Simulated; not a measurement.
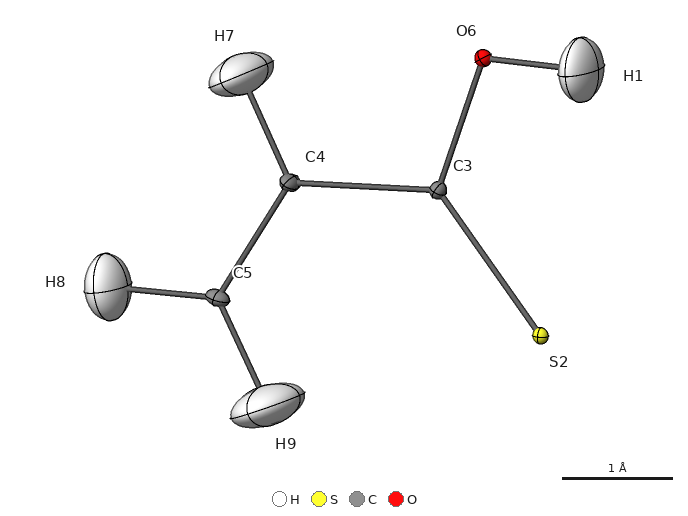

Displacement ellipsoids at the 50 % level, enlarged 1.5 times, from the internal vibrations of the free molecule (harmonic, no overall translation or rotation; no half-axis is drawn under 0.075 Å). Vibrations computed with RKS PBE0-D4/def2-TZVP. Temperature: 0 K (zero-point motion alone).

Give the displacement parameters, one line for each set of equivalent atoms.

```
atom  U_eq (Å²)   rms amplitudes (Å)
  H1     0.0164  0.073, 0.127, 0.167
  S2    0.00046  0.011, 0.020, 0.029
  C3     0.0015  0.033, 0.036, 0.046
  C4     0.0023  0.030, 0.039, 0.067
  C5     0.0019  0.030, 0.048, 0.050
  O6     0.0013  0.034, 0.035, 0.038
  H7     0.0213  0.079, 0.119, 0.209
  H8     0.0154  0.083, 0.133, 0.147
  H9     0.0231  0.079, 0.143, 0.207
```

Cost: the PBE0-D4/def2-TZVP vibrational analysis behind this (9 atoms in its input) took 71 s on 4 threads (processor not recorded). The program was a development build.
